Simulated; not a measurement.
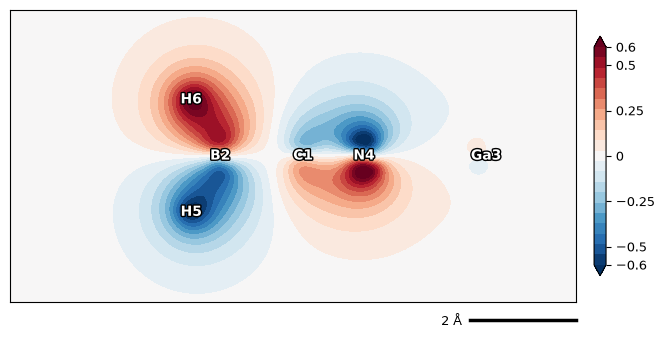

Figure 1: CH$_{2}$BGaN (charge +1). The HOMO−1 on the molecular plane (values in Å⁻³ᐟ²; the overall sign is arbitrary).

Geometry: PBE0-D3(BJ)/def2-SVP.

The calculation used isolated molecule in a Gaussian basis; Kohn-Sham density functional theory, functional PBE0.

```xyz
6

C    -1.3420    1.5965    0.0826
B    -0.8984    0.5747   -1.0121
Ga   -2.3265    3.8546    2.5073
N    -1.6713    2.3543    0.8948
H    -1.7302   -0.1786   -1.4297
H     0.2455    0.6091   -1.3647
```

Q: What is the character of this orbital?

A: Its weight (Hirshfeld) is mainly on B2 (about 30 %), N4 (about 20 %), H6 (about 20 %), H5 (about 20 %) and C1 (about 10 %); it is symmetric in the molecular plane (an in-plane orbital: σ, lone-pair or in-plane π type). Its energy is −14.59 eV.

Run time: the run behind this (6 atoms in its input) needed 4.2 s of wall time on one thread of Intel Xeon 6975P-C (Granite Rapids). The host was shared, and the program was a development build.
